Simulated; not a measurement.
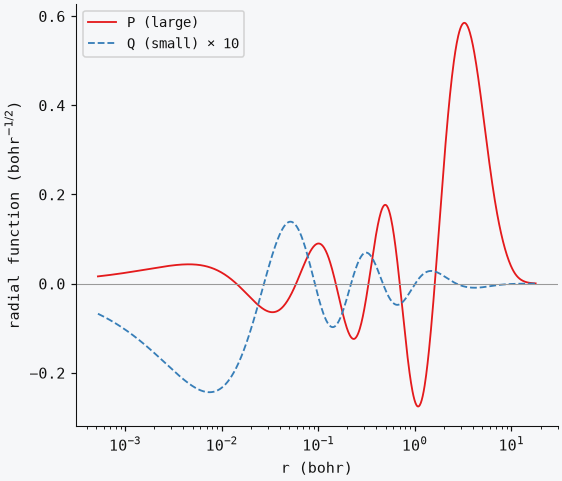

The neutral curium atom; electrons: [Rn] 5f7 6d1 7s2 (5f5/2: 6, 5f7/2: 1, 6d3/2: 1). Level of theory: Dirac Kohn-Sham, PW91, spin-unpolarised, spherical densities, point nucleus. Computed with the in-house radial solver.

```
Z 96
configuration [Rn] 5f7 6d1 7s2 7p0 6f0
relativity Dirac
functional pw91,pw91
spin unpolarised
j_filling energy
nucleus point
c 137.035999084
```

The plot shows the large and small radial components of one occupied spinor.

> Which spinor (n, l, j) is it?

It is 7s1/2. The spinor has κ = −1: the large component has l = 0 and 6 radial nodes (r = 0.0142, 0.0591, 0.152, 0.332, 0.698 and 1.61 bohr), the small one has l = 1. The small component carries 0.0039 % of the norm; ⟨r⟩ = 3.84 bohr and the eigenvalue is −4.49 eV. The nodes of P give n − l − 1 and its extent picks the shell; Q has as many nodes as P for κ < 0 and one more for κ > 0.

Run time: the run behind this took 0.28 s (wall time) on one thread (processor not recorded).
